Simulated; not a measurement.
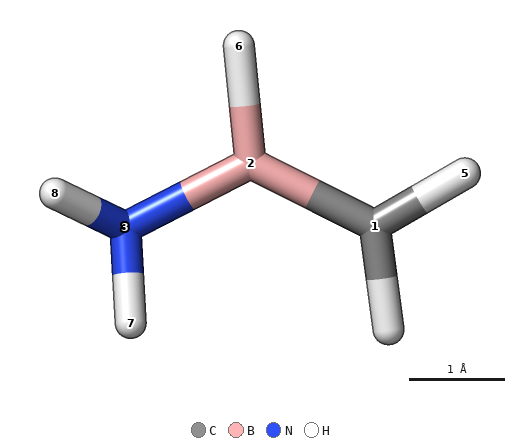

Fig. 1: The starting structure (stick view, seen on its broad side; atoms are numbered from 1 in the order of the input).

**Molecular dynamics, with input and output: CH5BN (charge −1) (part 1 of 5)**

CH5BN, charge −1, computed with RKS PBE0-D4/def2-SVP.

It belongs to a series of runs on one base structure; here: dynamics from the start. Figures and captions count atoms from 1; the log counts them from 0 in places.

The input
```yaml
crystal:
  periodic: [false, false, false]
  atoms:
    - { symbol: C, position_ang: [-0.831964, 0.711844, -0.672466] }
    - { symbol: B, position_ang: [-0.047069, 0.201335, 0.451478] }
    - { symbol: "N", position_ang: [0.711413, -1.092443, 0.479992] }
    - { symbol: H, position_ang: [-0.917871, 0.197634, -1.647915] }
    - { symbol: H, position_ang: [-1.442786, 1.626255, -0.617415] }
    - { symbol: H, position_ang: [0.029741, 0.814155, 1.534607] }
    - { symbol: H, position_ang: [0.877882, -1.454665, -0.458158] }
    - { symbol: H, position_ang: [1.620655, -1.004115, 0.929877] }
total_charge: -1
basis:
  gaussian: { orbitals: def2-SVP }
hamiltonian:
  xc: pbe0
  dispersion: d4
md:
  timestep: 0.5
  n_steps: 250
  ensemble: nve
  temperature: 500.0
  initial_velocities: maxwell_boltzmann
  seed: 856867
scf:
  lower_state_search: "off"
```

Command:
```bash
dft run input.yaml --threads 1 --pin off --max-ram 2048MiB --backend cpu --events-out ev --progress --plain --runs-dir out
```

Log
```
Engine: dft, x86_64-unknown-linux-gnu
Functional definition: PBE0
  parameter a = 0.25
  parameter kappa = 0.804
  parameter beta = 0.06672455060314922
  exchange = (1 - a)*pbe_x(kappa = kappa, mu = beta*pi^2/3) + a*exact_x
  correlation = pbe_c(beta = beta)
these checks for a lower state are left out or cut short: stability, starts, cluster_reference, orbital_swaps, neighbouring_geometries, increment
765 factors; integrals over basis functions are off by at most 3.1e-4 eV
mean field evaluation 1: about -3274.8131 eV, gradient 3.6e1 eV
mean field evaluation 2: about -3272.3616 eV, gradient 4.6e1 eV
mean field evaluation 4: about -3278.2866 eV, gradient 2.3e0 eV
mean field evaluation 8: about -3278.2958 eV, gradient 2.4e-2 eV
mean field -3278.29576164 eV, -120.4751471318 hartree, gradient 3.8e-6 eV, S^2 0.000000; 0 other end points of the search recorded, 0 dependent functions left out
the calculation of the forces begins
reference -3278.29578413 eV, -120.4751479581 hartree; 12, 12 occupied and 55, 55 virtual orbitals, 765 factors
md step     0: t =     0.00 fs  T =   500.0 K  F+E_penalty+E_count = -3278.39553883 eV  E_kin = 0.387780 eV  conserved = -3278.00775884 eV  (13 SCF iters)
these checks for a lower state are left out or cut short: stability, starts, cluster_reference, orbital_swaps, neighbouring_geometries, increment
765 factors; integrals over basis functions are off by at most 3.0e-4 eV
mean field evaluation 16: about -3278.2847 eV, gradient 1.1e0 eV
mean field -3278.28666165 eV, -120.4748127133 hartree, gradient 2.1e-6 eV, S^2 0.000000; 0 other end points of the search recorded, 0 dependent functions left out
the calculation of the forces begins
reference -3278.28668419 eV, -120.4748135414 hartree; 12, 12 occupied and 55, 55 virtual orbitals, 765 factors
md step     1: t =     0.50 fs  T =   488.4 K  F+E_penalty+E_count = -3278.38641091 eV  E_kin = 0.378796 eV  conserved = -3278.00761508 eV  (18 SCF iters, 3 dispersion substeps)
[... from here on the SCF iterations and repeated set-up lines of each step are left out, up to the last step ...]
md step     2: t =     1.00 fs  T =   456.2 K  F+E_penalty+E_count = -3278.36103357 eV  E_kin = 0.353788 eV  conserved = -3278.00724548 eV  (18 SCF iters, 3 dispersion substeps)
md step     3: t =     1.50 fs  T =   410.6 K  F+E_penalty+E_count = -3278.32523834 eV  E_kin = 0.318479 eV  conserved = -3278.00675927 eV  (19 SCF iters, 3 dispersion substeps)
md step     4: t =     2.00 fs  T =   361.6 K  F+E_penalty+E_count = -3278.28674817 eV  E_kin = 0.280473 eV  conserved = -3278.00627564 eV  (19 SCF iters, 3 dispersion substeps)
md step     5: t =     2.50 fs  T =   318.9 K  F+E_penalty+E_count = -3278.25326660 eV  E_kin = 0.247362 eV  conserved = -3278.00590432 eV  (19 SCF iters, 3 dispersion substeps)
md step     6: t =     3.00 fs  T =   290.1 K  F+E_penalty+E_count = -3278.23071659 eV  E_kin = 0.224989 eV  conserved = -3278.00572766 eV  (18 SCF iters, 3 dispersion substeps)
md step     7: t =     3.50 fs  T =   278.7 K  F+E_penalty+E_count = -3278.22193687 eV  E_kin = 0.216156 eV  conserved = -3278.00578121 eV  (18 SCF iters, 3 dispersion substeps)
md step     8: t =     4.00 fs  T =   283.8 K  F+E_penalty+E_count = -3278.22612848 eV  E_kin = 0.220085 eV  conserved = -3278.00604309 eV  (18 SCF iters, 3 dispersion substeps)
md step     9: t =     4.50 fs  T =   300.1 K  F+E_penalty+E_count = -3278.23920784 eV  E_kin = 0.232769 eV  conserved = -3278.00643909 eV  (19 SCF iters, 3 dispersion substeps)
md step    10: t =     5.00 fs  T =   319.9 K  F+E_penalty+E_count = -3278.25498062 eV  E_kin = 0.248118 eV  conserved = -3278.00686274 eV  (20 SCF iters, 3 dispersion substeps)
md step    11: t =     5.50 fs  T =   334.8 K  F+E_penalty+E_count = -3278.26682889 eV  E_kin = 0.259629 eV  conserved = -3278.00720006 eV  (19 SCF iters, 3 dispersion substeps)
md step    12: t =     6.00 fs  T =   338.0 K  F+E_penalty+E_count = -3278.26952137 eV  E_kin = 0.262170 eV  conserved = -3278.00735154 eV  (20 SCF iters, 3 dispersion substeps)
md step    13: t =     6.50 fs  T =   326.9 K  F+E_penalty+E_count = -3278.26077486 eV  E_kin = 0.253519 eV  conserved = -3278.00725605 eV  (20 SCF iters, 3 dispersion substeps)
md step    14: t =     7.00 fs  T =   303.3 K  F+E_penalty+E_count = -3278.24216708 eV  E_kin = 0.235244 eV  conserved = -3278.00692315 eV  (19 SCF iters, 3 dispersion substeps)
md step    15: t =     7.50 fs  T =   273.9 K  F+E_penalty+E_count = -3278.21891065 eV  E_kin = 0.212450 eV  conserved = -3278.00646017 eV  (20 SCF iters, 3 dispersion substeps)
md step    16: t =     8.00 fs  T =   247.7 K  F+E_penalty+E_count = -3278.19812627 eV  E_kin = 0.192070 eV  conserved = -3278.00605655 eV  (20 SCF iters, 3 dispersion substeps)
md step    17: t =     8.50 fs  T =   232.1 K  F+E_penalty+E_count = -3278.18593630 eV  E_kin = 0.180041 eV  conserved = -3278.00589492 eV  (20 SCF iters, 3 dispersion substeps)
md step    18: t =     9.00 fs  T =   230.4 K  F+E_penalty+E_count = -3278.18473086 eV  E_kin = 0.178697 eV  conserved = -3278.00603403 eV  (19 SCF iters, 3 dispersion substeps)
md step    19: t =     9.50 fs  T =   239.7 K  F+E_penalty+E_count = -3278.19229822 eV  E_kin = 0.185931 eV  conserved = -3278.00636696 eV  (19 SCF iters, 3 dispersion substeps)
md step    20: t =    10.00 fs  T =   253.6 K  F+E_penalty+E_count = -3278.20340552 eV  E_kin = 0.196704 eV  conserved = -3278.00670191 eV  (20 SCF iters, 3 dispersion substeps)
md step    21: t =    10.50 fs  T =   265.3 K  F+E_penalty+E_count = -3278.21267171 eV  E_kin = 0.205781 eV  conserved = -3278.00689045 eV  (18 SCF iters, 3 dispersion substeps)
md step    22: t =    11.00 fs  T =   270.7 K  F+E_penalty+E_count = -3278.21686706 eV  E_kin = 0.209971 eV  conserved = -3278.00689559 eV  (19 SCF iters, 3 dispersion substeps)
md step    23: t =    11.50 fs  T =   269.2 K  F+E_penalty+E_count = -3278.21558729 eV  E_kin = 0.208816 eV  conserved = -3278.00677167 eV  (18 SCF iters, 3 dispersion substeps)
md step    24: t =    12.00 fs  T =   262.9 K  F+E_penalty+E_count = -3278.21052132 eV  E_kin = 0.203917 eV  conserved = -3278.00660459 eV  (18 SCF iters, 3 dispersion substeps)
md step    25: t =    12.50 fs  T =   254.9 K  F+E_penalty+E_count = -3278.20416642 eV  E_kin = 0.197702 eV  conserved = -3278.00646486 eV  (18 SCF iters, 3 dispersion substeps)
md step    26: t =    13.00 fs  T =   248.0 K  F+E_penalty+E_count = -3278.19871484 eV  E_kin = 0.192324 eV  conserved = -3278.00639081 eV  (18 SCF iters, 3 dispersion substeps)
md step    27: t =    13.50 fs  T =   243.7 K  F+E_penalty+E_count = -3278.19540940 eV  E_kin = 0.189017 eV  conserved = -3278.00639240 eV  (18 SCF iters, 3 dispersion substeps)
md step    28: t =    14.00 fs  T =   242.3 K  F+E_penalty+E_count = -3278.19434560 eV  E_kin = 0.187885 eV  conserved = -3278.00646072 eV  (18 SCF iters, 3 dispersion substeps)
md step    29: t =    14.50 fs  T =   242.4 K  F+E_penalty+E_count = -3278.19458721 eV  E_kin = 0.188012 eV  conserved = -3278.00657563 eV  (19 SCF iters, 3 dispersion substeps)
md step    30: t =    15.00 fs  T =   242.1 K  F+E_penalty+E_count = -3278.19447884 eV  E_kin = 0.187769 eV  conserved = -3278.00670960 eV  (19 SCF iters, 3 dispersion substeps)
md step    31: t =    15.50 fs  T =   238.9 K  F+E_penalty+E_count = -3278.19208565 eV  E_kin = 0.185256 eV  conserved = -3278.00682998 eV  (19 SCF iters, 3 dispersion substeps)
md step    32: t =    16.00 fs  T =   230.6 K  F+E_penalty+E_count = -3278.18571689 eV  E_kin = 0.178815 eV  conserved = -3278.00690155 eV  (20 SCF iters, 3 dispersion substeps)
md step    33: t =    16.50 fs  T =   216.1 K  F+E_penalty+E_count = -3278.17449296 eV  E_kin = 0.167604 eV  conserved = -3278.00688916 eV  (19 SCF iters, 3 dispersion substeps)
md step    34: t =    17.00 fs  T =   196.2 K  F+E_penalty+E_count = -3278.15890102 eV  E_kin = 0.152137 eV  conserved = -3278.00676429 eV  (20 SCF iters, 3 dispersion substeps)
md step    35: t =    17.50 fs  T =   173.7 K  F+E_penalty+E_count = -3278.14121500 eV  E_kin = 0.134693 eV  conserved = -3278.00652203 eV  (20 SCF iters, 3 dispersion substeps)
md step    36: t =    18.00 fs  T =   153.8 K  F+E_penalty+E_count = -3278.12550405 eV  E_kin = 0.119296 eV  conserved = -3278.00620843 eV  (20 SCF iters, 3 dispersion substeps)
md step    37: t =    18.50 fs  T =   143.0 K  F+E_penalty+E_count = -3278.11683140 eV  E_kin = 0.110894 eV  conserved = -3278.00593702 eV  (20 SCF iters, 3 dispersion substeps)
md step    38: t =    19.00 fs  T =   146.5 K  F+E_penalty+E_count = -3278.11945454 eV  E_kin = 0.113599 eV  conserved = -3278.00585576 eV  (20 SCF iters, 3 dispersion substeps)
md step    39: t =    19.50 fs  T =   165.7 K  F+E_penalty+E_count = -3278.13458249 eV  E_kin = 0.128527 eV  conserved = -3278.00605585 eV  (20 SCF iters, 3 dispersion substeps)
md step    40: t =    20.00 fs  T =   196.7 K  F+E_penalty+E_count = -3278.15904160 eV  E_kin = 0.152552 eV  conserved = -3278.00648948 eV  (20 SCF iters, 3 dispersion substeps)
md step    41: t =    20.50 fs  T =   230.8 K  F+E_penalty+E_count = -3278.18601973 eV  E_kin = 0.179037 eV  conserved = -3278.00698283 eV  (19 SCF iters, 3 dispersion substeps)
md step    42: t =    21.00 fs  T =   258.3 K  F+E_penalty+E_count = -3278.20768004 eV  E_kin = 0.200337 eV  conserved = -3278.00734330 eV  (19 SCF iters, 3 dispersion substeps)
md step    43: t =    21.50 fs  T =   271.6 K  F+E_penalty+E_count = -3278.21810328 eV  E_kin = 0.210640 eV  conserved = -3278.00746327 eV  (19 SCF iters, 3 dispersion substeps)
md step    44: t =    22.00 fs  T =   267.8 K  F+E_penalty+E_count = -3278.21502303 eV  E_kin = 0.207677 eV  conserved = -3278.00734585 eV  (19 SCF iters, 3 dispersion substeps)
md step    45: t =    22.50 fs  T =   248.6 K  F+E_penalty+E_count = -3278.19989831 eV  E_kin = 0.192833 eV  conserved = -3278.00706581 eV  (20 SCF iters, 3 dispersion substeps)
md step    46: t =    23.00 fs  T =   219.4 K  F+E_penalty+E_count = -3278.17684505 eV  E_kin = 0.170129 eV  conserved = -3278.00671612 eV  (20 SCF iters, 3 dispersion substeps)
md step    47: t =    23.50 fs  T =   186.8 K  F+E_penalty+E_count = -3278.15121093 eV  E_kin = 0.144836 eV  conserved = -3278.00637494 eV  (19 SCF iters, 3 dispersion substeps)
md step    48: t =    24.00 fs  T =   157.6 K  F+E_penalty+E_count = -3278.12832012 eV  E_kin = 0.122223 eV  conserved = -3278.00609688 eV  (18 SCF iters, 3 dispersion substeps)
md step    49: t =    24.50 fs  T =   137.5 K  F+E_penalty+E_count = -3278.11255998 eV  E_kin = 0.106642 eV  conserved = -3278.00591776 eV  (19 SCF iters, 3 dispersion substeps)
md step    50: t =    25.00 fs  T =   130.1 K  F+E_penalty+E_count = -3278.10676447 eV  E_kin = 0.100902 eV  conserved = -3278.00586248 eV  (19 SCF iters, 3 dispersion substeps)
md step    51: t =    25.50 fs  T =   136.5 K  F+E_penalty+E_count = -3278.11179566 eV  E_kin = 0.105849 eV  conserved = -3278.00594678 eV  (19 SCF iters, 3 dispersion substeps)
md step    52: t =    26.00 fs  T =   154.9 K  F+E_penalty+E_count = -3278.12629937 eV  E_kin = 0.120128 eV  conserved = -3278.00617111 eV  (19 SCF iters, 3 dispersion substeps)
md step    53: t =    26.50 fs  T =   180.8 K  F+E_penalty+E_count = -3278.14673099 eV  E_kin = 0.140223 eV  conserved = -3278.00650788 eV  (19 SCF iters, 3 dispersion substeps)
md step    54: t =    27.00 fs  T =   207.5 K  F+E_penalty+E_count = -3278.16783792 eV  E_kin = 0.160948 eV  conserved = -3278.00689035 eV  (19 SCF iters, 3 dispersion substeps)
md step    55: t =    27.50 fs  T =   227.6 K  F+E_penalty+E_count = -3278.18375194 eV  E_kin = 0.176538 eV  conserved = -3278.00721404 eV  (19 SCF iters, 3 dispersion substeps)
md step    56: t =    28.00 fs  T =   235.0 K  F+E_penalty+E_count = -3278.18963623 eV  E_kin = 0.182273 eV  conserved = -3278.00736294 eV  (19 SCF iters, 3 dispersion substeps)
md step    57: t =    28.50 fs  T =   227.2 K  F+E_penalty+E_count = -3278.18345793 eV  E_kin = 0.176197 eV  conserved = -3278.00726083 eV  (19 SCF iters, 3 dispersion substeps)
md step    58: t =    29.00 fs  T =   206.5 K  F+E_penalty+E_count = -3278.16708883 eV  E_kin = 0.160160 eV  conserved = -3278.00692888 eV  (18 SCF iters, 3 dispersion substeps)
md step    59: t =    29.50 fs  T =   179.7 K  F+E_penalty+E_count = -3278.14589697 eV  E_kin = 0.139393 eV  conserved = -3278.00650372 eV  (19 SCF iters, 3 dispersion substeps)
md step    60: t =    30.00 fs  T =   155.3 K  F+E_penalty+E_count = -3278.12662016 eV  E_kin = 0.120443 eV  conserved = -3278.00617671 eV  (19 SCF iters, 3 dispersion substeps)
md step    61: t =    30.50 fs  T =   139.7 K  F+E_penalty+E_count = -3278.11445916 eV  E_kin = 0.108380 eV  conserved = -3278.00607901 eV  (19 SCF iters, 3 dispersion substeps)
md step    62: t =    31.00 fs  T =   135.2 K  F+E_penalty+E_count = -3278.11108248 eV  E_kin = 0.104879 eV  conserved = -3278.00620327 eV  (19 SCF iters, 3 dispersion substeps)
md step    63: t =    31.50 fs  T =   139.6 K  F+E_penalty+E_count = -3278.11467641 eV  E_kin = 0.108243 eV  conserved = -3278.00643312 eV  (19 SCF iters, 3 dispersion substeps)
md step    64: t =    32.00 fs  T =   148.3 K  F+E_penalty+E_count = -3278.12164442 eV  E_kin = 0.115003 eV  conserved = -3278.00664172 eV  (19 SCF iters, 3 dispersion substeps)
md step    65: t =    32.50 fs  T =   157.0 K  F+E_penalty+E_count = -3278.12855038 eV  E_kin = 0.121788 eV  conserved = -3278.00676259 eV  (19 SCF iters, 3 dispersion substeps)
md step    66: t =    33.00 fs  T =   163.0 K  F+E_penalty+E_count = -3278.13323015 eV  E_kin = 0.126439 eV  conserved = -3278.00679132 eV  (19 SCF iters, 3 dispersion substeps)
md step    67: t =    33.50 fs  T =   165.3 K  F+E_penalty+E_count = -3278.13496691 eV  E_kin = 0.128216 eV  conserved = -3278.00675067 eV  (19 SCF iters, 3 dispersion substeps)
md step    68: t =    34.00 fs  T =   164.4 K  F+E_penalty+E_count = -3278.13418906 eV  E_kin = 0.127523 eV  conserved = -3278.00666556 eV  (19 SCF iters, 3 dispersion substeps)
md step    69: t =    34.50 fs  T =   161.8 K  F+E_penalty+E_count = -3278.13207163 eV  E_kin = 0.125512 eV  conserved = -3278.00655957 eV  (19 SCF iters, 3 dispersion substeps)
md step    70: t =    35.00 fs  T =   159.5 K  F+E_penalty+E_count = -3278.13013447 eV  E_kin = 0.123675 eV  conserved = -3278.00645924 eV  (19 SCF iters, 3 dispersion substeps)
md step    71: t =    35.50 fs  T =   159.1 K  F+E_penalty+E_count = -3278.12980236 eV  E_kin = 0.123409 eV  conserved = -3278.00639366 eV  (19 SCF iters, 3 dispersion substeps)
md step    72: t =    36.00 fs  T =   161.9 K  F+E_penalty+E_count = -3278.13194600 eV  E_kin = 0.125558 eV  conserved = -3278.00638759 eV  (19 SCF iters, 3 dispersion substeps)
md step    73: t =    36.50 fs  T =   167.7 K  F+E_penalty+E_count = -3278.13651417 eV  E_kin = 0.130063 eV  conserved = -3278.00645162 eV  (20 SCF iters, 3 dispersion substeps)
md step    74: t =    37.00 fs  T =   175.1 K  F+E_penalty+E_count = -3278.14239516 eV  E_kin = 0.135819 eV  conserved = -3278.00657606 eV  (20 SCF iters, 3 dispersion substeps)
md step    75: t =    37.50 fs  T =   181.6 K  F+E_penalty+E_count = -3278.14760200 eV  E_kin = 0.140873 eV  conserved = -3278.00672851 eV  (20 SCF iters, 3 dispersion substeps)
md step    76: t =    38.00 fs  T =   184.3 K  F+E_penalty+E_count = -3278.14981430 eV  E_kin = 0.142960 eV  conserved = -3278.00685475 eV  (20 SCF iters, 3 dispersion substeps)
md step    77: t =    38.50 fs  T =   181.0 K  F+E_penalty+E_count = -3278.14724332 eV  E_kin = 0.140356 eV  conserved = -3278.00688720 eV  (20 SCF iters, 3 dispersion substeps)
md step    78: t =    39.00 fs  T =   171.4 K  F+E_penalty+E_count = -3278.13966614 eV  E_kin = 0.132898 eV  conserved = -3278.00676794 eV  (20 SCF iters, 3 dispersion substeps)
md step    79: t =    39.50 fs  T =   158.3 K  F+E_penalty+E_count = -3278.12924930 eV  E_kin = 0.122759 eV  conserved = -3278.00649077 eV  (20 SCF iters, 3 dispersion substeps)
md step    80: t =    40.00 fs  T =   147.5 K  F+E_penalty+E_count = -3278.12052992 eV  E_kin = 0.114387 eV  conserved = -3278.00614264 eV  (20 SCF iters, 3 dispersion substeps)
md step    81: t =    40.50 fs  T =   145.8 K  F+E_penalty+E_count = -3278.11899134 eV  E_kin = 0.113096 eV  conserved = -3278.00589568 eV  (20 SCF iters, 3 dispersion substeps)
md step    82: t =    41.00 fs  T =   158.0 K  F+E_penalty+E_count = -3278.12843341 eV  E_kin = 0.122517 eV  conserved = -3278.00591644 eV  (19 SCF iters, 3 dispersion substeps)
md step    83: t =    41.50 fs  T =   183.4 K  F+E_penalty+E_count = -3278.14851099 eV  E_kin = 0.142269 eV  conserved = -3278.00624155 eV  (19 SCF iters, 3 dispersion substeps)
md step    84: t =    42.00 fs  T =   216.0 K  F+E_penalty+E_count = -3278.17422386 eV  E_kin = 0.167488 eV  conserved = -3278.00673543 eV  (19 SCF iters, 3 dispersion substeps)
md step    85: t =    42.50 fs  T =   246.0 K  F+E_penalty+E_count = -3278.19794589 eV  E_kin = 0.190767 eV  conserved = -3278.00717898 eV  (19 SCF iters, 3 dispersion substeps)
md step    86: t =    43.00 fs  T =   264.7 K  F+E_penalty+E_count = -3278.21272159 eV  E_kin = 0.205316 eV  conserved = -3278.00740547 eV  (19 SCF iters, 3 dispersion substeps)
md step    87: t =    43.50 fs  T =   267.5 K  F+E_penalty+E_count = -3278.21485084 eV  E_kin = 0.207480 eV  conserved = -3278.00737048 eV  (19 SCF iters, 3 dispersion substeps)
md step    88: t =    44.00 fs  T =   254.7 K  F+E_penalty+E_count = -3278.20467216 eV  E_kin = 0.197541 eV  conserved = -3278.00713159 eV  (19 SCF iters, 3 dispersion substeps)
md step    89: t =    44.50 fs  T =   230.8 K  F+E_penalty+E_count = -3278.18576660 eV  E_kin = 0.178978 eV  conserved = -3278.00678837 eV  (20 SCF iters, 3 dispersion substeps)
md step    90: t =    45.00 fs  T =   202.4 K  F+E_penalty+E_count = -3278.16344338 eV  E_kin = 0.157008 eV  conserved = -3278.00643505 eV  (20 SCF iters, 3 dispersion substeps)
md step    91: t =    45.50 fs  T =   176.8 K  F+E_penalty+E_count = -3278.14324326 eV  E_kin = 0.137102 eV  conserved = -3278.00614158 eV  (20 SCF iters, 3 dispersion substeps)
md step    92: t =    46.00 fs  T =   159.7 K  F+E_penalty+E_count = -3278.12979279 eV  E_kin = 0.123839 eV  conserved = -3278.00595376 eV  (20 SCF iters, 3 dispersion substeps)
md step    93: t =    46.50 fs  T =   154.9 K  F+E_penalty+E_count = -3278.12604713 eV  E_kin = 0.120150 eV  conserved = -3278.00589739 eV  (20 SCF iters, 3 dispersion substeps)
md step    94: t =    47.00 fs  T =   163.6 K  F+E_penalty+E_count = -3278.13287439 eV  E_kin = 0.126895 eV  conserved = -3278.00597893 eV  (20 SCF iters, 3 dispersion substeps)
md step    95: t =    47.50 fs  T =   184.1 K  F+E_penalty+E_count = -3278.14896706 eV  E_kin = 0.142784 eV  conserved = -3278.00618356 eV  (20 SCF iters, 3 dispersion substeps)
md step    96: t =    48.00 fs  T =   212.3 K  F+E_penalty+E_count = -3278.17109824 eV  E_kin = 0.164624 eV  conserved = -3278.00647395 eV  (20 SCF iters, 3 dispersion substeps)
md step    97: t =    48.50 fs  T =   242.3 K  F+E_penalty+E_count = -3278.19473539 eV  E_kin = 0.187945 eV  conserved = -3278.00679018 eV  (20 SCF iters, 3 dispersion substeps)
md step    98: t =    49.00 fs  T =   268.1 K  F+E_penalty+E_count = -3278.21500550 eV  E_kin = 0.207953 eV  conserved = -3278.00705206 eV  (20 SCF iters, 3 dispersion substeps)
md step    99: t =    49.50 fs  T =   284.7 K  F+E_penalty+E_count = -3278.22795513 eV  E_kin = 0.220783 eV  conserved = -3278.00717252 eV  (20 SCF iters, 3 dispersion substeps)
md step   100: t =    50.00 fs  T =   289.8 K  F+E_penalty+E_count = -3278.23187056 eV  E_kin = 0.224778 eV  conserved = -3278.00709247 eV  (20 SCF iters, 3 dispersion substeps)
md step   101: t =    50.50 fs  T =   285.3 K  F+E_penalty+E_count = -3278.22811542 eV  E_kin = 0.221286 eV  conserved = -3278.00682967 eV  (20 SCF iters, 3 dispersion substeps)
md step   102: t =    51.00 fs  T =   276.3 K  F+E_penalty+E_count = -3278.22078468 eV  E_kin = 0.214285 eV  conserved = -3278.00650011 eV  (20 SCF iters, 3 dispersion substeps)
md step   103: t =    51.50 fs  T =   269.0 K  F+E_penalty+E_count = -3278.21491210 eV  E_kin = 0.208643 eV  conserved = -3278.00626950 eV  (20 SCF iters, 3 dispersion substeps)
md step   104: t =    52.00 fs  T =   267.9 K  F+E_penalty+E_count = -3278.21399207 eV  E_kin = 0.207745 eV  conserved = -3278.00624692 eV  (20 SCF iters, 3 dispersion substeps)
md step   105: t =    52.50 fs  T =   273.3 K  F+E_penalty+E_count = -3278.21835878 eV  E_kin = 0.211950 eV  conserved = -3278.00640916 eV  (20 SCF iters, 3 dispersion substeps)
```

The PBE0-D4/def2-SVP dynamics run behind this (8 atoms in its input) needed 8.8 min (wall time) on one thread of Intel Xeon Platinum 8259CL (Skylake/Cascade Lake), with a peak memory of 0.13 GiB. The host was shared, and the program was a development build.
